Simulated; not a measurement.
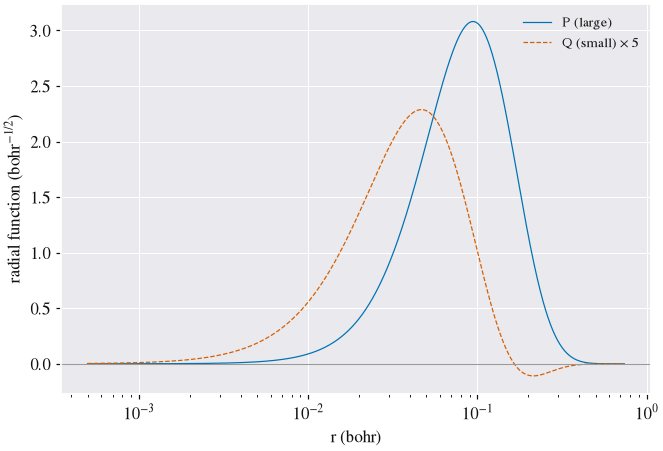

System: the mendelevium ion Md⁸⁰⁺, configuration [Ar] 3d3 (open shells shared over both j by 2j + 1). All numbers are computed, not measured: Dirac Kohn-Sham, PBE, spin-unpolarised, spherical densities, finite nucleus (the in-house radial solver).

The plot shows the large and small radial components of the 3d3/2 spinor.

What does the plot show?

Answer. The spinor has κ = 2: the large component has l = 2 and 0 radial nodes, the small one has l = 1. The small component carries 1.2 % of the norm; ⟨r⟩ = 0.111 bohr and the eigenvalue is −11.06 keV.

Timing: the run behind this needed 0.08 s of wall time on one thread (processor not recorded).
